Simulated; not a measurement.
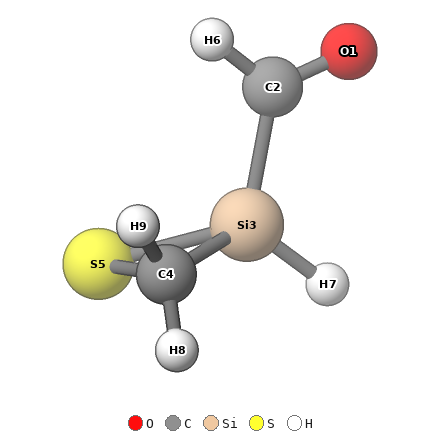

The system is C₂H₄OSSi (SMILES O=C[SiH]1CS1) with the probe H2O; the picture shows it without the atoms that are moved over the map. The probe is moved over a plane parallel to the molecule's main plane, 4.59 Å above it. The first coordinate is: x of the probe's H atom; the second: y of the probe's H atom. Nothing is relaxed (molecule and probe rigid, the probe upright with H nearest the plane). Grid: 15 × 13 points. Energies are in kJ/mol, from the lowest grid point. The calculation used an electronic-structure code, RKS r2SCAN-D4/def2-SVP.

Range: x of the probe's H atom from −3.57 to 3.57 Å; y of the probe's H atom from −3.06 to 3.06 Å.

Question: Predict the map.

Answer: The lowest grid point is at x of the probe's H atom = 3.06 Å, y of the probe's H atom = 0.00 Å. There is a further well near x of the probe's H atom = −0.51 Å, y of the probe's H atom = −1.02 Å (0.83 kJ/mol above the lowest at that grid point). The highest grid point, x of the probe's H atom = −3.57 Å, y of the probe's H atom = 2.55 Å, lies 2.96 kJ/mol above the lowest. On the interpolated surface the easiest way out of the lowest well to the well at about x of the probe's H atom = −0.65 Å, y of the probe's H atom = −0.82 Å passes a barrier of about 0.9 kJ/mol. Fitted over the points near the minimum, the curvatures are about 0.005 and 0.0059 eV/Å² along the soft and the stiff direction.

```
y of the probe's H atom ↓, x of the probe's H atom →  −3.57  −3.06  −2.55  −2.04  −1.53  −1.02  −0.51  0.00  0.51  1.02  1.53  2.04  2.55  3.06  3.57
                                                3.06   2.95   2.94   2.88   2.77   2.61   2.41   2.19  1.99  1.80  1.62  1.46  1.31  1.19  1.13  1.11
                                                2.55   2.96   2.96   2.90   2.77   2.56   2.29   2.02  1.79  1.61  1.45  1.29  1.13  1.00  0.93  0.92
                                                2.04   2.91   2.91   2.85   2.67   2.40   2.05   1.73  1.50  1.36  1.23  1.08  0.91  0.77  0.70  0.70
                                                1.53   2.76   2.77   2.68   2.47   2.13   1.75   1.45  1.28  1.20  1.08  0.90  0.70  0.53  0.45  0.47
                                                1.02   2.52   2.51   2.41   2.18   1.83   1.48   1.29  1.28  1.26  1.09  0.81  0.52  0.32  0.23  0.26
                                                0.51   2.20   2.16   2.05   1.83   1.51   1.25   1.22  1.36  1.39  1.16  0.76  0.40  0.16  0.06  0.11
                                                0.00   1.83   1.77   1.66   1.47   1.22   1.03   1.05  1.23  1.29  1.07  0.70  0.34  0.09  0.00  0.06
                                               −0.51   1.49   1.41   1.31   1.18   0.99   0.85   0.85  0.96  1.02  0.90  0.64  0.35  0.14  0.06  0.11
                                               −1.02   1.24   1.15   1.08   1.01   0.93   0.85   0.83  0.87  0.90  0.84  0.68  0.47  0.30  0.22  0.26
                                               −1.53   1.10   1.03   0.99   0.99   1.01   1.02   1.02  1.04  1.03  0.98  0.84  0.66  0.51  0.44  0.46
                                               −2.04   1.08   1.03   1.03   1.07   1.15   1.23   1.28  1.28  1.26  1.17  1.04  0.88  0.74  0.67  0.69
                                               −2.55   1.15   1.12   1.14   1.20   1.30   1.39   1.45  1.47  1.43  1.34  1.20  1.07  0.96  0.90  0.90
                                               −3.06   1.25   1.25   1.28   1.34   1.43   1.50   1.56  1.57  1.52  1.44  1.34  1.23  1.14  1.10  1.10
```

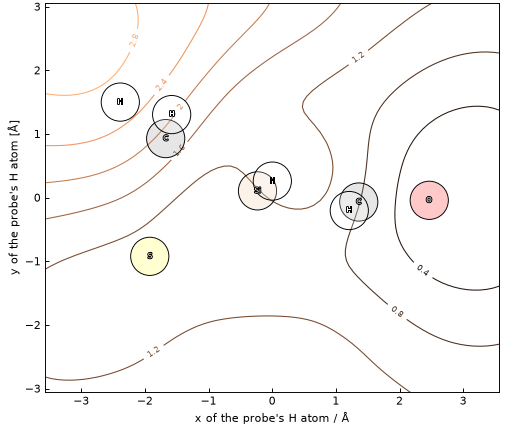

Drawn: contour lines labelled in kJ/mol, labelled circles for the molecule's atoms, projected on the plane. Between grid points the surface is interpolated.

Time for the 195 points that were run: 53 min on 1 thread of Arm Neoverse N1 (shared host).
